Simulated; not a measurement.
Si3H8 (trisilane): methods side by side

Si3H8: 11 atoms, total charge 0, spin state singlet. SMILES: `[SiH3][SiH2][SiH3]`. The coordinates come from a PBE0-D4/def2-TZVP relaxation.

Each level gives the HOMO–LUMO gap (eV). The values are calculated.

| level | kind | program | value (eV) | CPU time |
| --- | --- | --- | --- | --- |
| SVWN5/6-31G* (spherical functions) | LDA | unnamed code | 6.16 | 1.8 s |
| PBE/6-31G* (spherical functions) | GGA | unnamed code | 6.25 | 2.6 s |
| revPBE/6-31G* (spherical functions) | GGA | unnamed code | 6.30 | 2.6 s |
| r2SCAN/6-31G* (spherical functions) | meta-GGA | unnamed code | 6.82 | 4.9 s |
| r2SCAN0/6-31G* (spherical functions) | hybrid meta-GGA | unnamed code | 8.46 | 5.8 s |
| CAM-B3LYP/6-31G* (spherical functions) | range-separated hybrid | unnamed code | 10.41 | 3.7 s |
| HSE06/6-31G* (spherical functions) | range-separated hybrid | unnamed code | 7.37 | 3.8 s |
| B2PLYP/6-31G* (spherical functions) | double hybrid | unnamed code | 10.22 | 5.2 s |

The values span 6.16 to 10.41 eV. Orbital gaps aren't excitation energies, and those of double hybrids come from the SCF part alone; they tend to grow with the share of exact exchange. CPU times are rough (shared hosts): they show what a rung costs within a factor of a few.

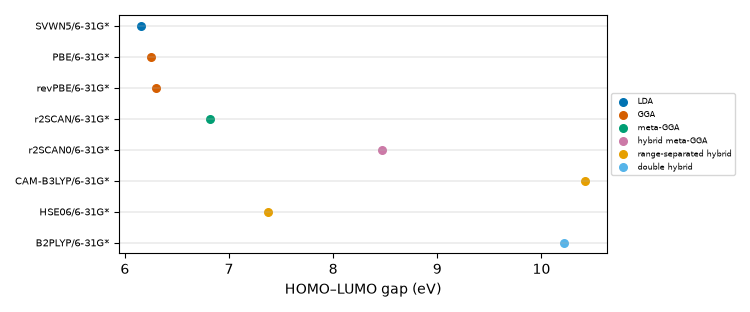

The values of the table, level by level.

Hardware used for the timed runs behind this: one thread of AMD EPYC 9R45 (Zen 5). The machines were shared, and the program was a development build.
